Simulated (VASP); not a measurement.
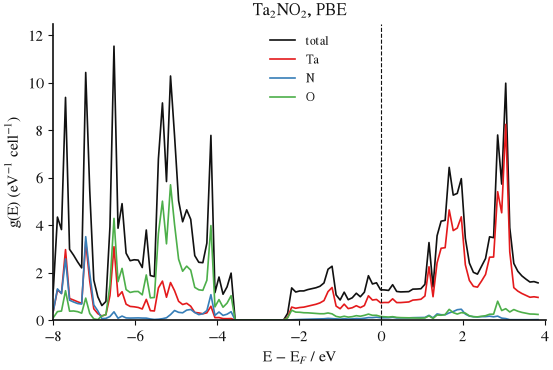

Density of states of a slab of Ta2NO2, 5 atoms in the cell. Method: PBE with D3(BJ) dispersion, VASP PAW PBE potentials, release 64 (Ta_pv, N, O), no spin polarisation, no spin-orbit coupling, 15×15×1 k mesh in the self-consistent step, 520 eV cutoff, Gaussian smearing of 0.1 eV (VASP 6.6.1). Energies are counted from the Fermi level. The partial curves are projected inside the PAW spheres; the rest of the total lies in parts that aren't drawn and between the spheres.

It is a metal. The density of states at the Fermi level is about 1.4 per eV and cell (mean within 0.25 eV), or 0.27 per atom. By projected weight, the states within 0.3 eV of the Fermi level are Ta (75 %) and O (15 %).

The density of states was taken on a 23×23×1 mesh with the tetrahedron method. An odd number of electrons without spin polarisation forces a metal. Spin-orbit coupling is left out, which matters for Ta.

Run time: the VASP run behind this (5 atoms in its input) took 5.1 min of wall time on one MPI rank of Intel Xeon 6975P-C (Granite Rapids). The command was `mpirun -np 1 vasp_std > vasp.out`. The host was shared with other jobs.
